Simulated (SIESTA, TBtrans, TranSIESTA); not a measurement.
# Green-function transport: CO in line between two Fe chains, part 3 of 3

How much does the conductance of CO in line between two Fe chains change when one lead's moments are turned? The current runs along the third cell vector; the first and last atoms are layers of the leads.

SIESTA 5.4.2, TranSIESTA 5.4.2 and TBtrans 5.4.2; PBE, numerical atomic orbitals (DZP), PseudoDojo norm-conserving files converted to PSML; Green functions with half-infinite leads (the session's first sound run).

So far, conductance (G₀): step 4 (transmission at zero bias, case parallel) 0.935.

## (5) The second electrode, moments turned, case antiparallel

This step: PBE, numerical atomic orbitals (DZP), PseudoDojo norm-conserving files converted to PSML; periodic bulk run (SIESTA 5.4.2).

System of this step: principal layer of the right lead, moments turned. The cell holds 4 atoms: 4 Fe. Its edges and angles: a = 9.000 Å, b = 9.000 Å, c = 9.040 Å, α = 90.0°, β = 90.0°, γ = 90.0°. Vacuum lies along a and b. The structure's axis is c.

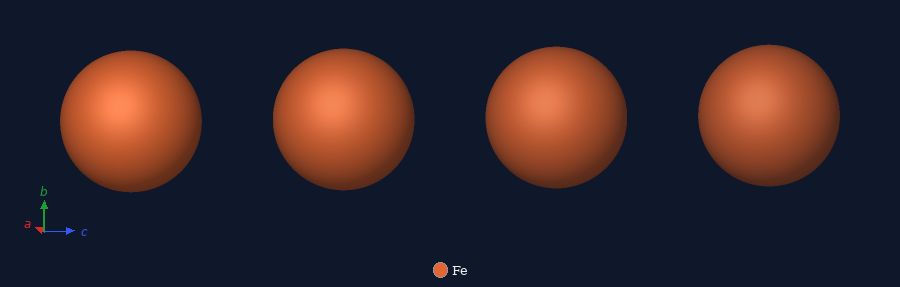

The cell of this step (iron orange).

With opposed moments the two leads differ, so the upper one needs an electrode run of its own, started with the moments turned.

ELECR.fdf

```
SystemLabel ELECR
NumberOfAtoms 4
NumberOfSpecies 3
%block ChemicalSpeciesLabel
  1 26 Fe
  2 6 C
  3 8 O
%endblock ChemicalSpeciesLabel
LatticeConstant 1.0 Ang
%block LatticeVectors
  9.000000 0.000000 0.000000
  0.000000 9.000000 0.000000
  0.000000 0.000000 9.040000
%endblock LatticeVectors
AtomicCoordinatesFormat Ang
%block AtomicCoordinatesAndAtomicSpecies
  4.500000 4.500000 1.130000 1
  4.500000 4.500000 3.390000 1
  4.500000 4.500000 5.650000 1
  4.500000 4.500000 7.910000 1
%endblock AtomicCoordinatesAndAtomicSpecies
%block DM.InitSpin
  1 -3.00
  2 -3.00
  3 -3.00
  4 -3.00
%endblock DM.InitSpin
XC.Functional GGA
XC.Authors PBE
PAO.BasisSize DZP
PAO.EnergyShift 0.01 Ry
PAO.SplitNorm 0.15
Mesh.Cutoff 300 Ry
ElectronicTemperature 300 K
Spin polarized
MaxSCFIterations 200
SCF.MustConverge true
SCF.DM.Tolerance 0.0001
SCF.H.Tolerance 0.001 eV
SCF.Mixer.Method Pulay
SCF.Mixer.Weight 0.05
SCF.Mixer.History 10
WriteMullikenPop 1
%block kgrid.MonkhorstPack
  1 0 0 0.0
  0 1 0 0.0
  0 0 34 0.0
%endblock kgrid.MonkhorstPack
Diag.ParallelOverK true
TS.HS.Save true
TS.DE.Save true
```

On the command line:

```sh
OMP_NUM_THREADS=1 mpirun -n 2 siesta ELECR.fdf > antiparallel.lead2.out
```

What it wrote:

```text
[set-up: chosen lines alone; mixer, timer, moment and ruler lines and repeats of a warning are left out throughout]
                           *  WELCOME TO SIESTA  *
reinit: Reading from file ELECR.fdf
reinit: System Label: ELECR
Semicore shell(s) with  8 electrons included in the valence for Fe
# WARNING: This information might be incomplete!
siesta: System type = chain
initatomlists: Number of atoms, orbitals, and projectors:      4    76    72
redata: Spin configuration                          = collinear
redata: Mesh Cutoff                                 =   300.0000 Ry
redata: Max. number of SCF Iter                     =      200
Total number of electrons:    64.000000
siesta: k-grid: Number of k-points = 18
Attempting to read DM from file... Failed...
InitMesh: MESH = 96 x 96 x 96 = 884736
InitMesh: Mesh cutoff (required, used) =   300.000   311.679 Ry
[...]
iscf     Eharris(eV)        E_KS(eV)     FreeEng(eV)     dDmax    Ef(eV) dHmax(eV)
   scf:    1   -13612.523398   -13616.305784   -13616.315843  0.720343 -1.815378  9.768020
   scf:    2   -13619.830004   -13618.146251   -13618.155286  0.062327 -2.024985  7.901069
   scf:    3   -13622.608933   -13621.326825   -13621.335151  0.212803 -2.861040  1.472170
   scf:    4   -13618.617360   -13620.463773   -13620.488527  0.132366 -3.441608  4.224205
   scf:    5   -13621.651218   -13621.496449   -13621.504880  0.157663 -2.702054  0.610461
   scf:    6   -13621.499489   -13621.497973   -13621.506482  0.001815 -2.698699  0.586705
   scf:    7   -13621.519752   -13621.513777   -13621.522493  0.028271 -2.833326  0.173825
   scf:    8   -13621.501623   -13621.508403   -13621.517233  0.008535 -2.869491  0.357656
   scf:    9   -13621.517960   -13621.515255   -13621.523896  0.012334 -2.802046  0.023244
   scf:   10   -13621.515258   -13621.515278   -13621.523911  0.001027 -2.794637  0.013887
   scf:   11   -13621.515259   -13621.515275   -13621.523918  0.000860 -2.798413  0.006354
mix: Pulay -- inversion failed, > SVD [rank/size] 5 / 9
   scf:   12   -13621.515281   -13621.515279   -13621.523920  0.000264 -2.797432  0.000304
   scf:   13   -13621.515279   -13621.515279   -13621.523920  0.000005 -2.797426  0.000185
SCF Convergence by DM+H criterion
max |DM_out - DM_in|         :     0.0000046729
max |H_out - H_in|      (eV) :     0.0001848525
SCF cycle converged after 13 iterations
[...]
siesta: E_KS(eV) =           -13621.5153
[...]
Max    0.000000    constrained
[...]
siesta: Final energy (eV):
siesta:  Band Struct. =   -2236.552110
siesta:       Kinetic =    6326.011151
siesta:       Hartree =   11192.382806
siesta:         Edftu =       0.000000
siesta:       Eso     =       0.000000
siesta:    Ext. field =       0.000000
siesta:         Exch. =   -1835.432545
siesta:         Corr. =     -98.585078
siesta:     Bulk bias =       0.000000
siesta:   Exch.-corr. =   -1934.017623
siesta:  Ion-electron =  -29007.725481
siesta:       Ion-ion =    -198.166131
siesta:       Ekinion =       0.000000
siesta: D3 dispersion =       0.000000
siesta:         Total =  -13621.515279
siesta:         Fermi =      -2.797426
[...]
WARNING: BASIS_ENTHALPY and BASIS_HARRIS_ENTHALPY files are deprecated. They will be removed in future releases.
[...]
Mulliken Atomic Populations:
Atom #   charge [q] valence [e]      Sz [e]  Species
     1     0.000000   16.000000   -3.389785  Fe
     2     0.000000   16.000000   -3.389785  Fe
     3    -0.000000   16.000000   -3.389785  Fe
     4    -0.000000   16.000000   -3.389785  Fe
-------------------------------------------
 Total     0.000000              -13.559139
[...]
Job completed
Job completed
```

Wall time 15 s (2 MPI ranks of Arm Neoverse N1, shared host); peak memory 0.5 GiB.

This step gave:

```
orbitals : 76
```

## (6) Self-consistent junction, 0 V, case antiparallel

This step: PBE, numerical atomic orbitals (DZP), PseudoDojo norm-conserving files converted to PSML; open system by non-equilibrium Green functions (TranSIESTA 5.4.2).

System of this step: CO in line between two Fe chains, antiparallel. The cell holds 14 atoms: 12 Fe, 1 C and 1 O. Its edges and angles: a = 9.000 Å, b = 9.000 Å, c = 29.320 Å, α = 90.0°, β = 90.0°, γ = 90.0°. Regions: left electrode layer, 4 atoms (4 Fe); scattering region, 6 atoms (4 Fe, 1 C and 1 O); right electrode layer, 4 atoms (4 Fe). Vacuum lies along a and b. The structure's axis is c.

Changed here: antiparallel.

DEV.fdf

```
SystemLabel DEV
NumberOfAtoms 14
NumberOfSpecies 3
%block ChemicalSpeciesLabel
  1 26 Fe
  2 6 C
  3 8 O
%endblock ChemicalSpeciesLabel
LatticeConstant 1.0 Ang
%block LatticeVectors
  9.000000 0.000000 0.000000
  0.000000 9.000000 0.000000
  0.000000 0.000000 29.320300
%endblock LatticeVectors
AtomicCoordinatesFormat Ang
%block AtomicCoordinatesAndAtomicSpecies
  4.500000 4.500000 1.130000 1
  4.500000 4.500000 3.390000 1
  4.500000 4.500000 5.650000 1
  4.500000 4.500000 7.910000 1
  4.500000 4.500000 10.170000 1
  4.500000 4.500000 12.430000 1
  4.500000 4.500000 14.135200 2
  4.500000 4.500000 15.295200 3
  4.500000 4.500000 16.890300 1
  4.500000 4.500000 19.150300 1
  4.500000 4.500000 21.410300 1
  4.500000 4.500000 23.670300 1
  4.500000 4.500000 25.930300 1
  4.500000 4.500000 28.190300 1
%endblock AtomicCoordinatesAndAtomicSpecies
%block DM.InitSpin
  1 3.00
  2 3.00
  3 3.00
  4 3.00
  5 3.00
  6 3.00
  9 -3.00
  10 -3.00
  11 -3.00
  12 -3.00
  13 -3.00
  14 -3.00
%endblock DM.InitSpin
XC.Functional GGA
XC.Authors PBE
PAO.BasisSize DZP
PAO.EnergyShift 0.01 Ry
PAO.SplitNorm 0.15
Mesh.Cutoff 300 Ry
ElectronicTemperature 300 K
Spin polarized
MaxSCFIterations 200
SCF.MustConverge true
SCF.DM.Tolerance 0.002
SCF.H.Tolerance 0.03 eV
TS.SCF.DM.Tolerance 0.0001
TS.SCF.H.Tolerance 2.205e-04 Ry
SCF.Mixer.Method Pulay
SCF.Mixer.Weight 0.05
SCF.Mixer.History 10
WriteMullikenPop 1
%block kgrid.MonkhorstPack
  1 0 0 0.0
  0 1 0 0.0
  0 0 6 0.0
%endblock kgrid.MonkhorstPack
%block TS.Elecs
  Left
  Right
%endblock TS.Elecs
%block TS.Elec.Left
  HS ELEC.TSHS
  DM-init bulk
  chemical-potential Left
  semi-inf-direction -A3
  electrode-position 1
  bulk true
  Eta 0.0001 eV
  Out-of-core true
  tbt.Out-of-core false
%endblock TS.Elec.Left
%block TS.Elec.Right
  HS ELECR.TSHS
  DM-init bulk
  chemical-potential Right
  semi-inf-direction +A3
  electrode-position end -1
  bulk true
  Eta 0.0001 eV
  Out-of-core true
  tbt.Out-of-core false
%endblock TS.Elec.Right
%block TS.ChemPots
  Left
  Right
%endblock TS.ChemPots
%block TS.ChemPot.Left
  mu V/2
  contour.eq
    begin
      C-Left
      T-Left
    end
%endblock TS.ChemPot.Left
%block TS.Contour.C-Left
  part circle
  from -110.0 eV + V/2 to -10 kT + V/2
  points 40
  method g-legendre
%endblock TS.Contour.C-Left
%block TS.Contour.T-Left
  part tail
  from prev to inf
  points 10
  method g-fermi
%endblock TS.Contour.T-Left
%block TS.ChemPot.Right
  mu -V/2
  contour.eq
    begin
      C-Right
      T-Right
    end
%endblock TS.ChemPot.Right
%block TS.Contour.C-Right
  part circle
  from -110.0 eV - V/2 to -10 kT - V/2
  points 40
  method g-legendre
%endblock TS.Contour.C-Right
%block TS.Contour.T-Right
  part tail
  from prev to inf
  points 10
  method g-fermi
%endblock TS.Contour.T-Right
TS.Elecs.Neglect.Principal true
TS.Contours.Eq.Pole 2.5 eV
%block TS.Contours.nEq
  neq
%endblock TS.Contours.nEq
%block TS.Contour.nEq.neq
  part line
  from -|V|/2 - 5 kT to |V|/2 + 5 kT
  delta 0.02 eV
  method mid-rule
%endblock TS.Contour.nEq.neq
SaveElectrostaticPotential true
DM.UseSaveDM true
SolutionMethod transiesta
TS.Voltage 0 eV
TS.SCF.dQ.Converge false
TS.Contours.nEq.Eta 0.005 eV
```

On the command line:

```sh
OMP_NUM_THREADS=1 mpirun -n 2 siesta DEV.fdf > antiparallel.scf0.out
```

What it wrote:

```text
[...]
initatomlists: Number of atoms, orbitals, and projectors:     14   254   237
siesta: k-grid: Number of k-points = 4
ts: Voltage                                         =    0.0000 Volts
Attempting to read DM, EDM from TSDE file... Failed...
Attempting to read DM from file... Failed...
InitMesh: MESH = 96 x 96 x 320 = 2949120
[...]
iscf     Eharris(eV)        E_KS(eV)     FreeEng(eV)     dDmax    Ef(eV) dHmax(eV)
[...]
ts-scf:   19   -52568.948181   -52568.945080   -52568.945080  0.000897 -2.739791  0.002058
[...]
ts-q:    73.435    63.386     0.607    63.386     0.619  0.471E-01 -0.418E+00
ts-scf:   22   -52568.950548   -52568.950612   -52568.950612  0.000100 -2.739791  0.001092
[...]
SCF Convergence by DM+H criterion
max |DM_out - DM_in|         :     0.0000997356
max |H_out - H_in|      (eV) :     0.0010917045
     Q(TS) - Q(dev)          :     0.0470567725
SCF cycle converged after 22 iterations
Total charge                  [Q]  :    100.81449    101.23256    202.04706
Excess charge                [dQ]  :  4.70568E-02
siesta:         Total =  -41477.411318
siesta:         Fermi =      -2.739791
dhscf: Vacuum level (max, mean) =    0.230933    0.052101 eV
Job completed
```

Elapsed: 2.3 min, on 2 MPI ranks; peak memory 0.91 GiB.

Numbers from this step:

* orbitals: 254
* excess charge of the open region: 0.0471 e

The open region is not held to a fixed charge; it ends 0.047 electron over neutrality, which can shift levels. The largest force on an atom between the electrode layers and over 3 Å from them is 8.4 eV/Å, so this geometry lies far from its minimum at this level.

## (7) T(E) at 0 V, case antiparallel

This step: PBE, numerical atomic orbitals (DZP), PseudoDojo norm-conserving files converted to PSML; open system by non-equilibrium Green functions (TBtrans 5.4.2).

TBT.fdf

```
TS.Voltage 0 eV
%block TBT.k
  1 0 0 0.0
  0 1 0 0.0
  0 0 1 0.0
%endblock TBT.k
%block TBT.Contour.line
  from -2.0125 eV to 2.0125 eV
  delta 0.025 eV
  method mid-rule
%endblock TBT.Contour.line
TBT.T.Bulk true
TBT.DOS.Gf true
TBT.T.Eig 3
TBT.Elecs.Eta 0.0001 eV
TBT.DOS.A true
TBT.Current.Orb true
%include DEV.fdf
```

On the command line:

```sh
OMP_NUM_THREADS=1 mpirun -n 2 tbtrans TBT.fdf > antiparallel.tbt0.out
```

What it wrote:

```text
[set-up: chosen lines alone; mixer, timer, moment and ruler lines and repeats of a warning are left out throughout]
                           *  WELCOME TO TBtrans  *
reinit: Reading from file TBT.fdf
reinit: System Label: DEV
tbt: Number of transport k-points = 1
tbt: Electronic temperature (reference)             =  300.0000 K
tbt: No applied bias
tbt:           >> Electrodes <<
tbt: >> Left
tbt:   Chemical shift                               =    0.000000 eV
tbt:   Electronic temperature                       =  300.000000 K
[...]
Left principal cell is perfect!
 Right principal cell is perfect!
Region (6): [A]-device
  [ 5 -- 10 ]
  [ 1 -- 4 ]
  [ 5 -- 7 ]
  [ 11 -- 14 ]
  [ 9 -- 10 ]
Region (3): [TRI] device region
tbt: [memory] sum of electrode and sparse: 1.016 MB
tbt: Estimated file size of DEV.TBT_UP.nc: 4.783 MB
[...]
Currents (ensure entire Fermi function window):
Left -> Right, V [V] / I [A]:  0.00000     V /  0.00000     A
Left -> Right, V [V] / P [W]:  0.00000     V /  0.00000     W
[...]
tbt: Estimated file size of DEV.TBT_DN.nc: 4.783 MB
[...]
Currents (ensure entire Fermi function window):
Left -> Right, V [V] / I [A]:  0.00000     V /  0.00000     A
Left -> Right, V [V] / P [W]:  0.00000     V /  0.00000     W
```

Elapsed: 15 s, on 2 MPI ranks; peak memory 0.19 GiB.

This step gave:

| Item | Value |
| --- | --- |
| transmission of spin up | 0.03016 |
| transmission of spin down | 0.06995 |
| conductance | 0.05005 G₀ |
| thermopower | 0.2541 μV/K |

Each spin. Transmission against energy, zero at the Fermi level:

| energy (eV) | up | down |
| --- | --- | --- |
| -2.0000 | 0.0441 | 0.0422 |
| -1.7500 | 0.0508 | 0.0414 |
| -1.5000 | 0.0617 | 0.0369 |
| -1.2500 | 0.0244 | 0.0233 |
| -1.0000 | 0.0129 | 0.0164 |
| -0.7500 | 0.0315 | 0.0589 |
| -0.5000 | 0.0291 | 0.0707 |
| -0.2500 | 0.0291 | 0.0713 |
| 0.0000 | 0.0302 | 0.0700 |
| 0.2500 | 0.0317 | 0.0670 |
| 0.5000 | 0.0331 | 0.0630 |
| 0.7500 | 0.0340 | 0.0585 |
| 1.0000 | 1.43 | 0.501 |
| 1.1750 | 1.86 | 0.991 |
| 1.2500 | 1.84 | 1.09 |
| 1.4500 | 1.63 | 1.23 |
| 1.5000 | 1.39 | 1.17 |
| 1.7500 | 1.93 | 1.17 |
| 2.0000 | 1.79 | 1.30 |

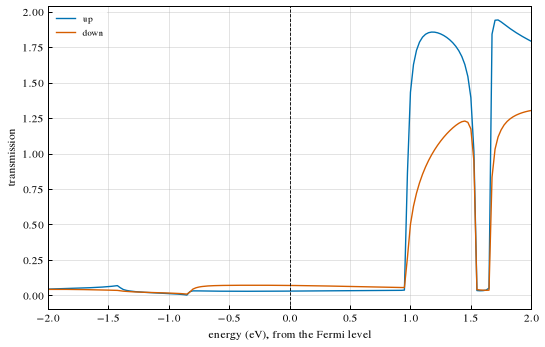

Transmission, plotted against energy.

The conductance is 0.0500 G0, 0.054 times that of the case parallel. The largest eigenchannels at the Fermi level pass 0.070 and 0.030.

## (8) Magnetoresistance

This step: magnetoresistance from the two alignments (SIESTA post-processed).

The two alignments give the magnetoresistance, (G parallel − G antiparallel) / G antiparallel.

This step gave:

- conductance, parallel: 0.9346 G₀
- conductance, antiparallel: 0.05005 G₀
- magnetoresistance: 1768 %

## (9) Results

| Item | Value |
| --- | --- |
| conductance, parallel | 0.935 G₀ |
| conductance, antiparallel | 0.0500 G₀ |
| magnetoresistance | 1768 % |

Turning one lead's moments takes the conductance from 0.935 to 0.0500 G0, a magnetoresistance of (0.9346 − 0.05005) / 0.05005 = 1768 %. In the case parallel the junction passes 37 % of what the lead's channels allow. Its spin polarisation (up − down)/(up + down) at the Fermi level is -97 %, and it runs from -97 to -97 % within 0.08 eV. The geometry stands as built, unrelaxed; at zero bias the first case bears forces up to 8.2 eV/Å on atoms away from the electrode layers. The leads are evenly spaced chains of single atoms, an idealisation: real ones can dimerise or buckle. Moments are collinear throughout. Of the session's 8 records, 1 is not shown: repeated electrode runs and relaxations, cycles of the same form as earlier ones, some side tests of settings, or summaries that rest on unsound runs.

[Logs are printed without paths, hosts, clocks, repeated set-up lines and the standing remarks that a program may print on its own settings, such as how far it seeks lower states.]

[Hosts, paths, dates, database ids (printed as entryN), source tags and the programs' standing remarks are cut or masked in the printed files.]

[The hand estimate by Mott's formula is printed only where it lies within 25 % of the full integral.]
